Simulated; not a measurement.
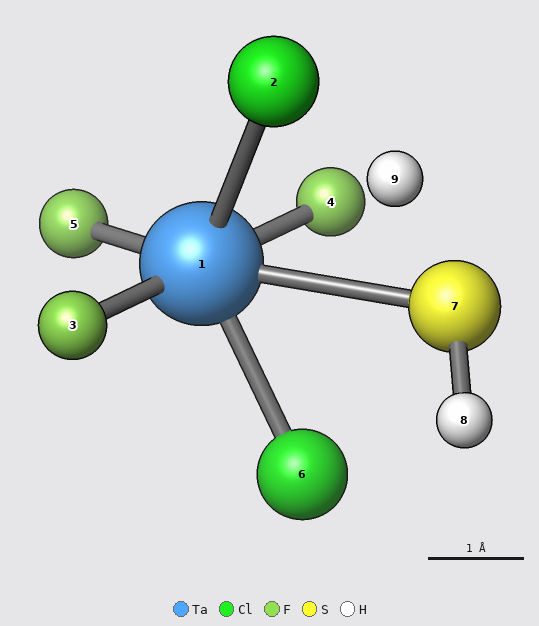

The starting structure (ball-and-stick view, seen at a tilt; atoms are numbered from 1 in the order of the input). Sticks mark near contacts. Bond lengths as drawn: Cl–Ta 2.47 to 2.82 Å, F–Ta 1.93 Å, H–S 1.40 Å and S–Ta 2.80 Å.

**Geometry relaxation of TaH2SCl2F3 (part 1 of 2)**

TaH2SCl2F3, computed with RKS PBE-D4/def2-SVP.

The input holds or restrains some coordinates. It belongs to a series of runs on one base structure; here: pulled along the bonds that form and break, towards end A. Figures and captions count atoms from 1; the log counts them from 0 in places.

### Input
```yaml
crystal:
  periodic: [false, false, false]
  atoms:
    - { symbol: Ta, position_ang: [0.0, 0.0, 0.0] }
    - { symbol: Cl, position_ang: [2.82, 0.0, 0.0] }
    - { symbol: F, position_ang: [0.0, 0.0, 1.93] }
    - { symbol: F, position_ang: [0.0, 0.0, -1.93] }
    - { symbol: F, position_ang: [-0.965, 1.6714, 0.0] }
    - { symbol: Cl, position_ang: [-1.235, -2.139, 0.0] }
    - { symbol: S, position_ang: [0.8829, -2.3126, -1.3086] }
    - { symbol: H, position_ang: [0.571, -3.436, -0.5336] }
    - { symbol: H, position_ang: [2.2296, -1.3696, -0.775] }
basis:
  gaussian: { orbitals: def2-SVP }
hamiltonian:
  xc: pbe
  dispersion: d4
relax:
  f_tol: 0.15
  max_steps: 25
  restrain:
    - { distance: [0, 6], at: 3.7, k: 30.0 }
    - { distance: [8, 1], at: 2.57, k: 30.0 }
    - { distance: [0, 1], at: 2.47, k: 30.0 }
    - { distance: [8, 6], at: 1.4, k: 30.0 }
```

Hardware: 4 threads of Arm Neoverse V2, 24 GiB of memory available, shared host.

Launch command:
```bash
dft run input.yaml --threads 4 --pin off --max-ram 5120MiB --backend cpu --events-out ev --progress --plain --runs-dir out
```

### What the program printed
```
The last accepted step is kept in [file] (removed where the run ends without a failure and the disk answers)
Engine: dft, aarch64-unknown-linux-gnu
Functional definition: PBE
  parameter kappa = 0.804
  parameter beta = 0.06672455060314922
  exchange = pbe_x(kappa = kappa, mu = beta*pi^2/3)
  correlation = pbe_c(beta = beta)
1459 factors; their error is unknown
mean field evaluation 1: about -45573.0374 eV, gradient 6.7e1 eV
mean field evaluation 2: about -45309.8925 eV, gradient 3.3e2 eV
mean field evaluation 4: about -45576.0633 eV, gradient 4.9e1 eV
mean field evaluation 8: about -45581.9833 eV, gradient 1.8e0 eV
mean field evaluation 16: about -45581.8988 eV, gradient 1.1e-2 eV
mean field evaluation 32: about -45581.3295 eV, gradient 1.2e1 eV
mean field -45581.89877584 eV, -1675.1038834913 hartree, gradient 1.2e-5 eV, S^2 0.000000; 2 other end points of the search recorded, 0 dependent functions left out
the calculation of the forces begins
reference -45581.89883830 eV, -1675.1038857868 hartree; 46, 46 occupied and 92, 92 virtual orbitals, 1459 factors
relax step   1: F+E_penalty+E_count = -45582.18379303 eV  Δ(F+E_penalty+E_count) = +0.000e0 eV  max|allowed force component| = 3.550e0 eV/Å  E_restraint = 27.46633201 eV  max|allowed force component, restraints' pulls added| = 2.848e1 eV/Å  Δτ_max = 0.0000 Å  (72 SCF iters, accepted)
  distance Ta 0 - S 6 = 2.8000 Å
  distance H 8 - Cl 1 = 1.6808 Å
  distance Ta 0 - Cl 1 = 2.8200 Å
  distance H 8 - S 6 = 1.7285 Å
these checks for a lower state are left out or cut short: starts, cluster_reference, orbital_swaps, neighbouring_geometries, increment
1459 factors; their error is unknown
mean field -45582.46069150 eV, -1675.1245335111 hartree, gradient 2.5e-5 eV, S^2 0.000000; 0 other end points of the search recorded, 0 dependent functions left out
[... from here on the field's lines of each further geometry are left out, up to the last ...]
relax step   2: F+E_penalty+E_count = -45582.74075228 eV  Δ(F+E_penalty+E_count) = -5.570e-1 eV  max|allowed force component| = 3.667e0 eV/Å  E_restraint = 12.27321958 eV  max|allowed force component, restraints' pulls added| = 1.912e1 eV/Å  Δτ_max = 0.1949 Å  (45 SCF iters, accepted)
relax step   3: F+E_penalty+E_count = -45583.35403842 eV  Δ(F+E_penalty+E_count) = -6.133e-1 eV  max|allowed force component| = 4.306e0 eV/Å  E_restraint = 3.60993521 eV  max|allowed force component, restraints' pulls added| = 8.831e0 eV/Å  Δτ_max = 0.1948 Å  (45 SCF iters, accepted)
relax step   4: F+E_penalty+E_count = -45584.26145590 eV  Δ(F+E_penalty+E_count) = -9.074e-1 eV  max|allowed force component| = 3.586e0 eV/Å  E_restraint = 0.48259195 eV  max|allowed force component, restraints' pulls added| = 4.516e0 eV/Å  Δτ_max = 0.1949 Å  (40 SCF iters, accepted)
relax step   5: F+E_penalty+E_count = -45585.21076228 eV  Δ(F+E_penalty+E_count) = -9.493e-1 eV  max|allowed force component| = 1.457e0 eV/Å  E_restraint = 0.02400673 eV  max|allowed force component, restraints' pulls added| = 8.243e-1 eV/Å  Δτ_max = 0.1930 Å  (38 SCF iters, accepted)
relax step   6: F+E_penalty+E_count = -45585.42213258 eV  Δ(F+E_penalty+E_count) = -2.114e-1 eV  max|allowed force component| = 1.285e0 eV/Å  E_restraint = 0.02527207 eV  max|allowed force component, restraints' pulls added| = 1.076e0 eV/Å  Δτ_max = 0.1948 Å  (37 SCF iters, accepted)
relax step   7: F+E_penalty+E_count = -45585.52754099 eV  Δ(F+E_penalty+E_count) = -1.054e-1 eV  max|allowed force component| = 1.175e0 eV/Å  E_restraint = 0.02482398 eV  max|allowed force component, restraints' pulls added| = 5.549e-1 eV/Å  Δτ_max = 0.1995 Å  (36 SCF iters, accepted)
relax step   8: F+E_penalty+E_count = -45585.58205521 eV  Δ(F+E_penalty+E_count) = -5.451e-2 eV  max|allowed force component| = 1.165e0 eV/Å  E_restraint = 0.03339229 eV  max|allowed force component, restraints' pulls added| = 7.030e-1 eV/Å  Δτ_max = 0.1912 Å  (37 SCF iters, accepted)
relax step   9: F+E_penalty+E_count = -45585.60901047 eV  Δ(F+E_penalty+E_count) = -2.696e-2 eV  max|allowed force component| = 1.129e0 eV/Å  E_restraint = 0.02593087 eV  max|allowed force component, restraints' pulls added| = 1.171e-1 eV/Å  Δτ_max = 0.1997 Å  (37 SCF iters, accepted)
relax step  10: F+E_penalty+E_count = -45585.61757495 eV  Δ(F+E_penalty+E_count) = -8.564e-3 eV  max|allowed force component| = 1.198e0 eV/Å  E_restraint = 0.02231281 eV  max|allowed force component, restraints' pulls added| = 1.597e-1 eV/Å  Δτ_max = 0.0889 Å  (31 SCF iters, accepted)
relax step  11: F+E_penalty+E_count = -45585.64715991 eV  Δ(F+E_penalty+E_count) = -2.958e-2 eV  max|allowed force component| = 1.125e0 eV/Å  E_restraint = 0.02463024 eV  max|allowed force component, restraints' pulls added| = 7.577e-2 eV/Å  Δτ_max = 0.2000 Å  (36 SCF iters, accepted)
relax step  12: F+E_penalty+E_count = -45585.65203827 eV  Δ(F+E_penalty+E_count) = -4.878e-3 eV  max|allowed force component| = 1.068e0 eV/Å  E_restraint = 0.01938764 eV  max|allowed force component, restraints' pulls added| = 5.063e-1 eV/Å  Δτ_max = 0.1921 Å  (37 SCF iters, accepted)
relax step  13: F+E_penalty+E_count = -45585.66208742 eV  Δ(F+E_penalty+E_count) = -1.005e-2 eV  max|allowed force component| = 1.087e0 eV/Å  E_restraint = 0.02262555 eV  max|allowed force component, restraints' pulls added| = 2.735e-1 eV/Å  Δτ_max = 0.0445 Å  (31 SCF iters, accepted)
relax step  14: F+E_penalty+E_count = -45585.68327709 eV  Δ(F+E_penalty+E_count) = -2.119e-2 eV  max|allowed force component| = 1.084e0 eV/Å  E_restraint = 0.01998542 eV  max|allowed force component, restraints' pulls added| = 8.648e-2 eV/Å  Δτ_max = 0.1676 Å  (37 SCF iters, accepted)
relax step  15: F+E_penalty+E_count = -45585.68795634 eV  Δ(F+E_penalty+E_count) = -4.679e-3 eV  max|allowed force component| = 1.069e0 eV/Å  E_restraint = 0.01567688 eV  max|allowed force component, restraints' pulls added| = 4.627e-1 eV/Å  Δτ_max = 0.1988 Å  (38 SCF iters, accepted)
relax step  16: F+E_penalty+E_count = -45585.69942732 eV  Δ(F+E_penalty+E_count) = -1.147e-2 eV  max|allowed force component| = 1.007e0 eV/Å  E_restraint = 0.01869430 eV  max|allowed force component, restraints' pulls added| = 2.480e-1 eV/Å  Δτ_max = 0.0430 Å  (33 SCF iters, accepted)
relax step  17: F+E_penalty+E_count = -45585.70552293 eV  Δ(F+E_penalty+E_count) = -6.096e-3 eV  max|allowed force component| = 9.945e-1 eV/Å  E_restraint = 0.01858696 eV  max|allowed force component, restraints' pulls added| = 1.954e-1 eV/Å  Δτ_max = 0.0944 Å  (33 SCF iters, accepted)
the calculation of the forces begins
reference -45585.45643140 eV, -1675.2346249219 hartree; 46, 46 occupied and 92, 92 virtual orbitals, 1459 factors
relax step  18: F+E_penalty+E_count = -45585.71159492 eV  Δ(F+E_penalty+E_count) = -6.072e-3 eV  max|allowed force component| = 9.953e-1 eV/Å  E_restraint = 0.01734774 eV  max|allowed force component, restraints' pulls added| = 4.927e-2 eV/Å  Δτ_max = 0.1497 Å  (37 SCF iters, accepted)
```

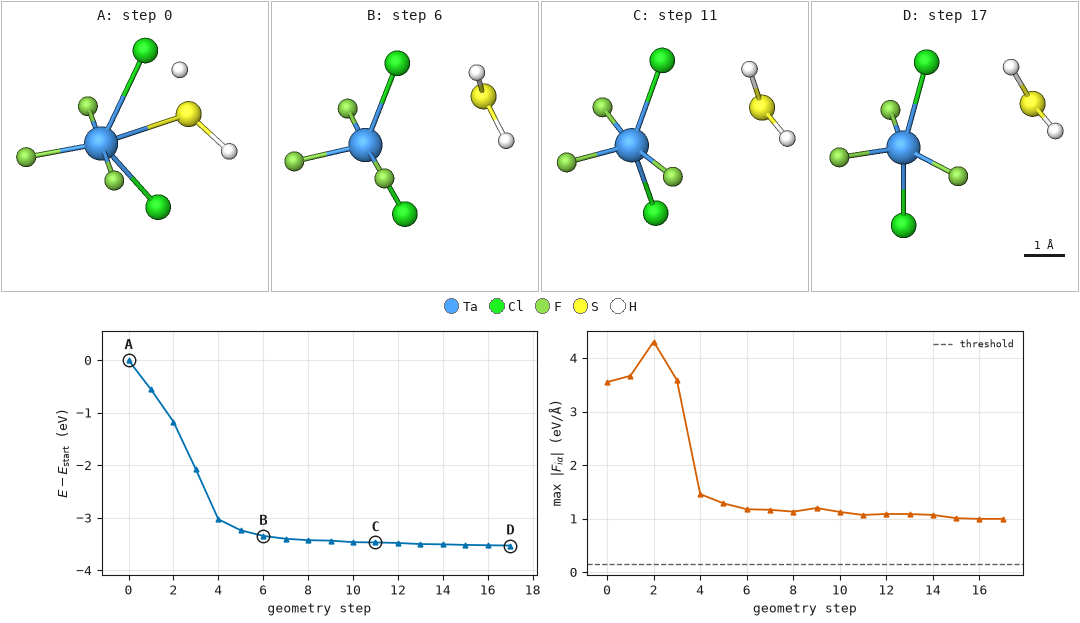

Frames of the restrained relaxation (ball-and-stick view, seen at a tilt) above the curves, on which the letters mark them (the first geometry is step 0 here and step 1 in the log).

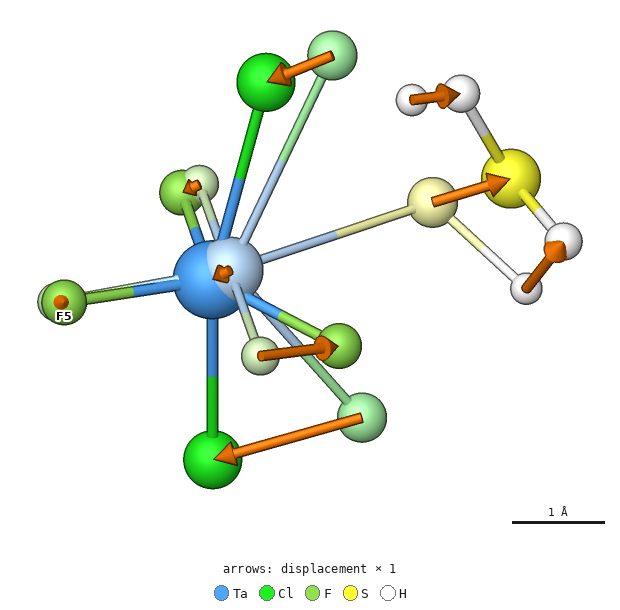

Start (faint) and end (solid) with the displacements as orange arrows, at true length (ball-and-stick view, seen at a tilt). The two geometries are laid on each other by the best rigid fit. The largest move after the best rigid fit is that of Cl6, 1.70 Å. Largest moves by element: Cl 1.70 Å, H 1.17 Å, F 1.13 Å, S 0.90 Å, Ta 0.25 Å. Distances before and after: Ta1–S7 2.800 → 3.689 Å, Ta1–Cl2 2.820 → 2.441 Å, S7–H9 1.728 → 1.386 Å, Ta1–Cl6 2.470 → 2.325 Å. Bonds break: Ta1–S7 (2.80 → 3.69 Å). Among the angles that change: Cl2–Ta1–Cl6 120.0° → 164.0°, F3–Ta1–F4 180.0° → 142.6°, Cl2–Ta1–F5 120.0° → 97.7°. Over 17 geometry steps the energy falls by 3.528 eV. The largest force component goes from 3.6 to 1 eV/Å. (Atoms are counted from 1 in the order of the input.)

```
  distance Ta 0 - S 6 = 3.6887 Å
  distance H 8 - Cl 1 = 2.5743 Å
  distance Ta 0 - Cl 1 = 2.4414 Å
  distance H 8 - S 6 = 1.3861 Å
1459 factors; their error is unknown
mean field -45585.45636764 eV, -1675.2346225786 hartree, gradient 1.7e-5 eV, S^2 0.000000; 1 other end points of the search recorded, 0 dependent functions left out
the calculation of the forces begins
reference -45585.45643140 eV, -1675.2346249219 hartree; 46, 46 occupied and 92, 92 virtual orbitals, 1459 factors
Total energy: -45585.71165869 eV, -1675.2440043515 hartree
Atom 0 at    -0.197344     0.110593    -0.065752 Å, force     0.995308    -0.108877    -0.191027 eV/Å
Atom 1 at     2.214402     0.470543    -0.185848 Å, force    -0.864097    -0.003147     0.094224 eV/Å
Atom 2 at     0.164937    -1.010121     1.401385 Å, force     0.011603    -0.042586     0.013486 eV/Å
Atom 3 at    -0.180733     0.161546    -1.942338 Å, force     0.002427    -0.013390    -0.007164 eV/Å
Atom 4 at    -0.667570     1.792099     0.565238 Å, force     0.016080    -0.028929    -0.006240 eV/Å
Atom 5 at    -2.326542    -0.818796    -0.168290 Å, force     0.002192     0.002539     0.007416 eV/Å
Atom 6 at     1.437497    -2.978049    -1.246378 Å, force     0.092965     0.606546     0.184329 eV/Å
Atom 7 at     1.509278    -3.357786     0.060124 Å, force     0.012382     0.000296    -0.000192 eV/Å
Atom 8 at     2.349576    -1.955828    -1.035341 Å, force    -0.268859    -0.412451    -0.094831 eV/Å
Dipole moment:     0.046284    -0.124242     0.146114 e Å
```

### Trajectory as extended XYZ (Å, eV, eV/Å), 18 frames, from step=1 to step=18
```
9
Properties=species:S:1:pos:R:3:forces:R:3 step=1 energy=-45582.18379
Ta    0.0000    0.0000    0.0000   -0.1512  -2.3809  -0.1295
Cl    2.8200    0.0000    0.0000   -2.0135   0.1163  -0.0952
F     0.0000    0.0000    1.9300    0.3673  -0.0921  -1.1445
F     0.0000    0.0000   -1.9300   -0.3484   1.3749   0.6518
F    -0.9650    1.6714    0.0000    0.8130  -1.0911  -0.2771
Cl   -1.2350   -2.1390    0.0000   -2.8854   2.4588   1.9320
S     0.8829   -2.3126   -1.3086    3.5501   0.2794  -0.5776
H     0.5710   -3.4360   -0.5336    1.1892   0.6991  -0.1231
H     2.2296   -1.3696   -0.7750   -0.5212  -1.3643  -0.2367
```

The PBE-D4/def2-SVP relaxation behind this (9 atoms in its input) took 41 s (wall time) on 4 threads of Arm Neoverse V2. The machine was shared, so the time is rough. The program was a development build.
